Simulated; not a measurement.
# STM images of Fe(310)

Constant-current images of Fe(310), simulated with PBE, 22 × 14 k-points in the plane, at a sample bias of −0.7 V and +0.7 V. Heights count from the topmost atom.

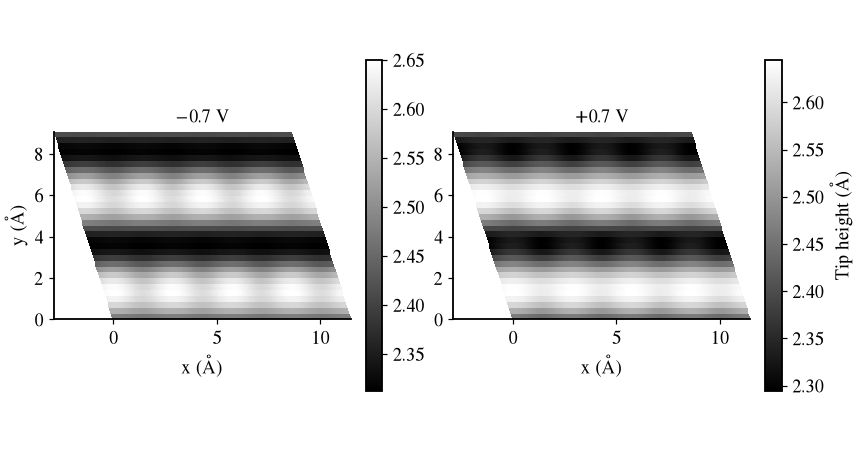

At −0.7 V, where electrons tunnel out of filled states of the sample, the tip stands highest between the atoms, and its height varies by 0.34 Å. At +0.7 V, where electrons tunnel into empty states of the sample, the tip stands highest along rows of Fe atoms, and its height varies by 0.35 Å. The images rest on the density of states at the tip's centre (Tersoff–Hamann), without a real tip's shape or forces.

Cost of the run (SCF and DOS, PBE, spin-polarised, Fe, 10 atoms, k-mesh 22×14×1, cutoff 420 eV): 8.5 min of wall time on 4 threads of Intel Xeon 6975P-C (Granite Rapids), shared host.
